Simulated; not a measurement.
## Single-point calculation, with input and output: Al$_{2}$GaP$_{3}$

The run: single-point calculation of Al$_{2}$GaP$_{3}$ (I-4m2, 6 atoms in the cell). Method and program: DFT, r2SCAN, plane waves, PAW, no spin polarisation.

The structure was built on a prototype by a generator; it need not be a known phase. The geometry comes from this level: r2SCAN. It belongs to a series of runs on one base structure; here: scf.occupations = gaussian 0.001.

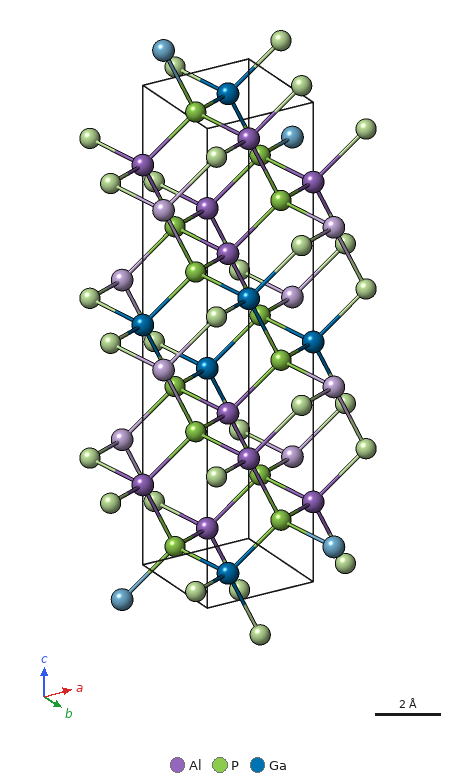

The structure (ball-and-stick view of the cell 2 times as large as that of the calculation, set on its symmetry axes, seen at an oblique angle; neighbours outside the cell are drawn fainter). An atom can appear more than once, as a periodic image.

## Summary

```tsv
quantity	value
outcome	converged
space group (tolerance 0.01 Å)	I-4m2 (119)
electrons treated	34
free energy	−7152.5944 eV
Fermi energy	6.430 eV
gap on the k-point mesh	1.90 eV
pressure	0.01 GPa
largest force (length of the vector)	0.002 eV/Å
hardware	4 threads of Arm Neoverse V1, 24 GiB of memory available, shared host
wall time	6.5 s (CPU time 25 s)
peak memory	0.58 GiB
```

## Notes

Settings chosen away from the usual ones: scf.occupations = gaussian 0.001.

## The input
```yaml
crystal:
  lattice:
    - [-1.9346277628, 1.9346277628, 8.2009602491]
    - [1.9346277628, -1.9346277628, 8.2009602491]
    - [1.9346277628, 1.9346277628, -8.2009602491]
  atoms:
    - { symbol: Al, position: [0.8335565891, 0.8335565891, 0.0] }
    - { symbol: P, position: [0.25, 0.75, 0.5] }
    - { symbol: Al, position: [0.1664434109, 0.1664434109, 0.0] }
    - { symbol: P, position: [0.5832411641, 0.0832411641, 0.5] }
    - { symbol: Ga, position: [0.5, 0.5, 0.0] }
    - { symbol: P, position: [0.9167588359, 0.4167588359, 0.5] }
kpoints:
  mp_grid: { grid: [6, 6, 6] }
hamiltonian:
  xc: r2scan
scf:
  occupations: { method: gaussian, width: 0.001 }
  n_extra_bands: 5
output:
  forces: true
  stress: true
  eigenvalues: true
```

Launched with:
```bash
dft run input.yaml --threads 4 --pin off --max-ram 4608MiB --backend cpu --events-out ev --progress --plain --runs-dir out
```

## Log
```
basis.fft_grid_basis auto: the FFT boxes are laid along the combinations [[1, 0, 1], [0, 1, 1], [0, 0, 1]] of the cell's own vectors, 3.869, 3.869 and 8.645 Å long. The dense box has 30×30×64 points. Along the cell's own vectors, as sized, it would have 64×64×64, 4.55 times as many. Of the 8 symmetry operations that the crystal satisfies within crystal.symmetry.tolerance (time reversal apart; of a slab, those that keep its plane) the dense box along the cell's own vectors carries 8, and the one as laid loses 6 of those. basis.fft_grid_basis: typed keeps the cell's own vectors: state it where this run's energies or levels are differenced outside the engine with another run's, or held beside a run that keeps those vectors.
scf.n_extra_bands = 5 over 17 filled bands (N_el = 34.0): the run solves 22 bands
Engine: dft, aarch64-unknown-linux-gnu
Pseudopotentials: kind: paw
Pseudopotential: Al, paw, valence charge 3, recommended cutoff 500 eV (meta_gga), Al.paw
Pseudopotential: P, paw, valence charge 5, recommended cutoff 500 eV (meta_gga), P.paw
Pseudopotential: Ga, paw, valence charge 13, recommended cutoff 500 eV (meta_gga), Ga.paw
Functional definition: r2SCAN
  parameter k0 = 0.174
  parameter k1 = 0.065
  parameter a1 = 4.9479
  exchange = r2scan_x(k0 = k0, k1 = k1, a1 = a1)
  correlation = r2scan_c
Crystal: 6 atoms, lattice volume = 122.778 Å³
Basis set: ecut = 500 eV, 3097 PW (Γ), FFT grids on a1+a3, a2+a3, a3, exchange–correlation on 120×120×256 points (64 copies of the dense FFT grid, shifted against one another)
Bands: 22, of which v1, the nominal top of the filled ones, is band 17 counted from 1 (16 counted from 0)
Symmetry: 8 space group operations
Space group: I-4m2 (ITA 119), of the structure as read, at distance tolerance 5.0e-5 Å
k-points: 30 of 216 (time reversal used)
Non-local potential: Al, projectors of the file, l = 0: 2, l = 1: 2, l = 2: 1
Non-local potential: P, projectors of the file, l = 0: 2, l = 1: 2, l = 2: 2
Non-local potential: Ga, projectors of the file, l = 0: 2, l = 1: 2, l = 2: 3, l = 3: 1
PAW form: soft (Blöchl's): semilocal exchange-correlation on the pseudo side does not see the compensation charge
PAW frozen core: Al, regenerated for the run's functional (the file was generated under x = pbe(κ = 0.804, μ = 0.2195149727645171), c = pbe(β = 0.06672455060314922))
PAW frozen core: P, regenerated for the run's functional (the file was generated under x = pbe(κ = 0.804, μ = 0.2195149727645171), c = pbe(β = 0.06672455060314922))
PAW frozen core: Ga, regenerated for the run's functional (the file was generated under x = pbe(κ = 0.804, μ = 0.2195149727645171), c = pbe(β = 0.06672455060314922))
PAW one-centre angular grid: Al, 302 points (default); XC on 160 Gauss nodes
PAW one-centre angular grid: P, 302 points (default); XC on 160 Gauss nodes
PAW one-centre angular grid: Ga, 590 points (default); XC on 160 Gauss nodes
Initial density: superposition of atomic densities (neutral atoms: chi_scale 0, normalization atom), corrected by the library's trained network
Initial wavefunctions: pseudopotential atomic-orbital guess
Functional: x = r2scan, c = r2scan; τ floored in thin density (d = 2e-4 eV/Å³)
SCF iter   1: F=—  HF=-7152.527028 eV  |F-HF|=—  |Δ(HF+E_count)|=         —  Δρ=5.36e-3  dr2=2.76e-2  dr2_τ=3.29e-2  ethr=1.77e-3  ⟨swp⟩=8.8  Hψ=4273  notcnv=0
preconditioner: auto → Resta (q_TF=auto, 2.203 Å⁻¹)  ε∞=3.7  [insulator: Δε(μ)=1.854 eV  Ē_g=11.849 eV  σ=0.001 eV  W_gap=1.00  n_scr=20 (ndim 8)  ℏωp=19.5 eV  f_vac=0.000  D(μ)=0.00/eV (n_scr^D=0)  ε∞_Penn≈3.7]
SCF iter   2: F=—  HF=-7152.595346 eV  |F-HF|=—  |Δ(HF+E_count)|=   6.83e-2  Δρ=2.21e-3  dr2=5.81e-3  dr2_τ=1.29e-4  ethr=8.12e-5  ⟨swp⟩=3.2  Hψ=1655  notcnv=0  defer=30
SCF iter   3: F=—  HF=-7152.594509 eV  |F-HF|=—  |Δ(HF+E_count)|=   8.37e-4  Δρ=1.59e-3  dr2=2.43e-3  dr2_τ=2.71e-5  ethr=1.71e-5  ⟨swp⟩=2.1  Hψ=1263  notcnv=0  defer=30
SCF iter   4: F=—  HF=-7152.594447 eV  |F-HF|=—  |Δ(HF+E_count)|=   6.17e-5  Δρ=4.84e-4  dr2=3.06e-4  dr2_τ=4.84e-6  ethr=7.14e-6  ⟨swp⟩=3.5  Hψ=1274  notcnv=0  defer=30
SCF iter   5: F=—  HF=-7152.594400 eV  |F-HF|=—  |Δ(HF+E_count)|=   4.72e-5  Δρ=1.08e-4  dr2=1.63e-5  dr2_τ=3.12e-7  ethr=8.99e-7  ⟨swp⟩=4.0  Hψ=1357  notcnv=0  defer=30
SCF iter   6: F=—  HF=-7152.594401 eV  |F-HF|=—  |Δ(HF+E_count)|=   1.01e-6  Δρ=2.11e-5  dr2=1.36e-6  dr2_τ=2.47e-8  ethr=4.78e-8  ⟨swp⟩=2.2  Hψ=1034  notcnv=0  defer=30
SCF iter   7: F=-7152.594401 eV  HF=-7152.594401 eV  |F-HF|=1.56e-8  |Δ(HF+E_count)|=  8.53e-10  Δρ=5.03e-6  dr2=4.18e-8  dr2_τ=6.51e-10  ethr=2.94e-10  ⟨swp⟩=10.3  Hψ=3677  notcnv=0
SCF 1 converged in 7 iterations: F = -7152.594401 eV  dr2 = 4.18e-8
  greatest PAW one-centre occupation: 0.993 electrons in one spin orbital (limit 2), on the Ga atom at site 4 (counted from 0), in its partial waves of l = 2
SCF converged after 7 iterations
Free energy (F): -7152.594401 eV
Harris-Foulkes:  -7152.594401 eV  (|F-HF|=1.56e-8)
Internal energy: -7152.594401 eV  (E = F + TS)
E sigma→0 (E₀):  -7152.594401 eV
Fermi energy:    6.429675 eV
--- Per-component energies (eV) ---
  E_band       = -75.505777
  E_kinetic    = 373.305058
  E_local      = -2947.479050  (includes V_loc(G=0)·N_el)
  E_nonlocal   = 547.327832
  E_hartree    = 1355.709774
  E_xc         = -312.185464
  E_vxc        = -317.992607  (∫ρ·V_xc dr)
  E_paw        = -4678.268981  (= ΣΔE_a)
  E_vpaw       = -456.240645  (= ΣTr[D̂ρ^β])
  E_aug_tail   = -0.000043  (compensation charges beyond the density's cutoff)
  E_vtau       = 14.149300  (kinetic-family band-sum trace: ∫τ·v_τ [+ j·A + Jᵃ·Aᵃ] dr)
  E_ewald      = -1489.957714
  E_core_change = -1.045812  (= ΣΔE_core)
  E_smearing   = -0.000000  (= −TS)
  E_closure    = 0.000000  (closes the sum)
  Σ components = -7152.594401   (vs F -7152.594401, Δ=0.00e0)
--- Forces (eV/Å), atoms counted from 1 ---
  atom   1  Al     0.00000000     0.00000000    -0.00100149
  atom   2  P     -0.00000000    -0.00000000    -0.00000000
  atom   3  Al     0.00000000     0.00000000     0.00100149
  atom   4  P     -0.00000000     0.00000000     0.00232827
  atom   5  Ga     0.00000000    -0.00000000    -0.00000000
  atom   6  P     -0.00000000     0.00000000    -0.00232827
  max |Σ_I F_I| component: 4.79e-17 eV/Å
--- Stress (GPa, compression-positive) ---
        0.036461      -0.000000       0.000000
       -0.000000       0.036461      -0.000000
        0.000000      -0.000000      -0.041142
  P = ⅓ Tr σ = 0.0106 GPa (0.106 kbar)
--- Band table (eV; the first three rows and the last of 30) ---
  k-point 0: bands = ["-9.2574", "-9.1608", "-9.1608", "-9.1032", "-9.0712", "-6.8360", "-5.2726", "-5.0612", "0.7629", "1.3260", "3.4513", "3.4513", "3.5834", "3.5834", "5.4614", "5.4774", "5.4774", "7.6507", "8.0499", "8.6093", "8.9682", "9.2306"]
  k-point 1: bands = ["-9.2430", "-9.1803", "-9.1617", "-9.0958", "-9.0782", "-6.3884", "-5.0035", "-4.8026", "0.2923", "0.8522", "2.4941", "2.5956", "3.5617", "3.6360", "3.8346", "4.6215", "4.6306", "9.0534", "9.4442", "9.8683", "10.1319", "10.6178"]
  k-point 2: bands = ["-9.2276", "-9.2121", "-9.1432", "-9.0942", "-9.0834", "-5.1887", "-4.4464", "-4.3136", "-0.4404", "0.3200", "1.1488", "1.6705", "1.7221", "3.5223", "3.5257", "3.7790", "3.8213", "7.8415", "8.3545", "8.6799", "9.0278", "12.0949"]
  k-point 29: bands = ["-9.2579", "-9.1608", "-9.1608", "-9.1031", "-9.0712", "-6.5298", "-6.2176", "-4.1858", "-0.4427", "3.0971", "3.0971", "3.3852", "3.8636", "4.5013", "4.5013", "4.7498", "4.7498", "7.4056", "7.9705", "9.0926", "9.2038", "10.2973"]
```
